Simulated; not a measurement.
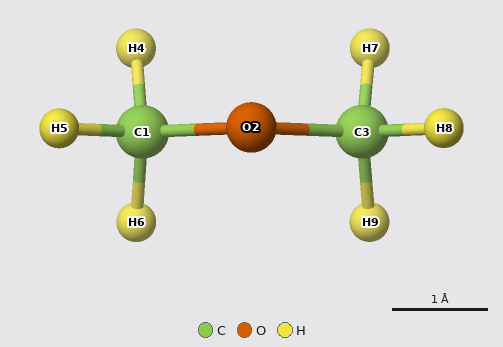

C$_{2}$H$_{6}$O, before the relaxation. The picture is a ball-and-stick view, seen face on.

Method: RKS PBE0-D4/def2-TZVP.

The input:
```yaml
crystal:
  periodic: [false, false, false]
  atoms:
    - {symbol: C, position_ang: [-1.082530, 0.405153, 0.299018]}
    - {symbol: O, position_ang: [0.051268, 0.138425, 1.050598]}
    - {symbol: C, position_ang: [1.110074, -0.331030, 0.288989]}
    - {symbol: H, position_ang: [-0.894702, 1.207044, -0.447195]}
    - {symbol: H, position_ang: [-1.873399, 0.766553, 0.954520]}
    - {symbol: H, position_ang: [-1.468298, -0.513253, -0.192886]}
    - {symbol: H, position_ang: [1.438125, 0.423808, -0.457833]}
    - {symbol: H, position_ang: [1.964136, -0.521986, 0.936971]}
    - {symbol: H, position_ang: [0.859370, -1.294771, -0.203569]}
basis:
  gaussian: {orbitals: def2-TZVP}
hamiltonian: {xc: pbe0, dispersion: d4}
relax: {f_tol: 0.005, max_steps: 200}
```

Launched with:
```bash
dft run in.yaml --threads 4 --pin off --events-out ev --progress --plain --max-ram 9574MiB
```

### Predict the outcome.

After 5 geometry steps the energy has fallen by 0.036 eV. Largest force component: 0.65 eV/Å at the start, 0.00091 eV/Å at the end. The largest moves after the best rigid fit, 0.033 Å, are those of H4 and H7. Largest moves by element: H 0.033 Å, O 0.019 Å, C 0.004 Å. Among the contacts that change: C1–O2 1.386 → 1.399 Å, C1–H4 1.111 → 1.100 Å. Bond angles that change, for instance: H4–C1–H6 111.0° → 108.2°, H4–C1–H5 106.7° → 108.9°.

Final geometry:

```xyz
9

C    -1.0861    0.4068    0.3007
O     0.0517    0.1394    1.0696
C     1.1139   -0.3319    0.2906
H    -0.8885    1.1767   -0.4592
H    -1.8642    0.7671    0.9741
H    -1.4489   -0.4961   -0.2117
H     1.4148    0.4034   -0.4698
H     1.9573   -0.5161    0.9566
H     0.8541   -1.2694   -0.2223
```

Timing: the PBE0-D4/def2-TZVP relaxation behind this (9 atoms in its input) took 2.5 s of wall time on 4 threads of AMD EPYC 9R45. The host was shared, and the program was a development build.
